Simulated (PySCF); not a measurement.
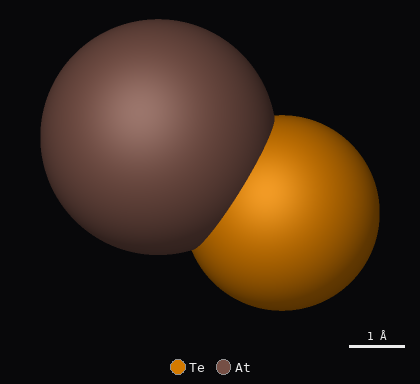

A diatomic species, drawn at its r2SCAN/def2-SVP (UKS) bond length. State: charge +1, triplet. Singly occupied orbitals: π↑↑. Program: PySCF 2.14.0; Te def2-SVP with ECP28, At def2-SVP with ECP60; scalar-relativistic core potentials.

Give the equilibrium distance, the harmonic wavenumber and the dissociation energy to ground-configuration atoms with CCSD(T)/def2-SVP (UHF); PBE/def2-SVP (UKS); SCS-MP2/def2-SVP (UHF); r2SCAN/def2-SVP (UKS).

The species is TeAt⁺.

| level | r_e (Å) | ω_e (cm⁻¹) | D_e (eV) |
| --- | --- | --- | --- |
| CCSD(T)/def2-SVP (UHF) | 2.725 | 198 | 1.82 |
| PBE/def2-SVP (UKS) | 2.702 | 205 | 3.01 |
| SCS-MP2/def2-SVP (UHF) | 2.688 | 220 | 1.59 |
| r2SCAN/def2-SVP (UKS) | 2.683 | 213 | 2.67 |
